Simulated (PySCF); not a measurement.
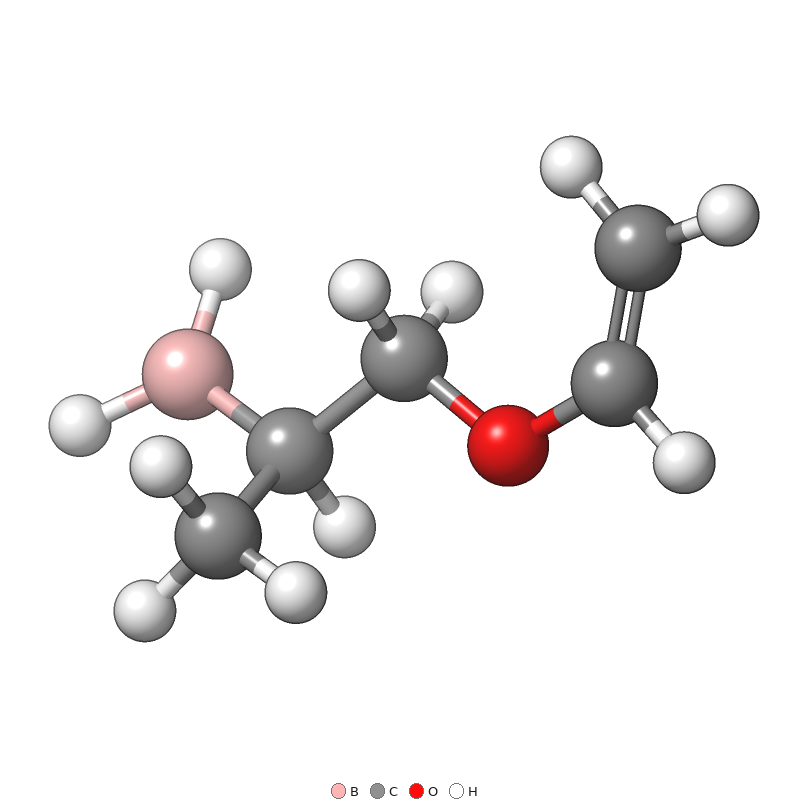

The geometry was computed by an optimisation with GFN2-xTB. No frequency run is at hand to confirm it as a minimum. Level of theory: B3LYP/def2-SVPD, gas phase (PySCF 2.14.0). Excitations: vertical, linear response.

**Estimate the mean static polarisability.**

81.0 bohr³.

**Give the brightest of the 8 lowest singlets at this level.**

6.21 eV.

**Estimate the HOMO–LUMO gap.**

4.72 eV.

**Estimate the dipole moment.**

0.44 D.

The geometry is semi-empirical. Around B such bond lengths and angles can be off by a tenth of an ångström or more and by several degrees, and values that hang on the shape move with them.

Time and hardware: the TDDFT B3LYP/def2-SVPD run behind this (18 atoms in its input) took 77 s of wall time on one thread of Arm Neoverse N1, with a peak memory of 0.87 GiB. The host was shared, so the time is rough.
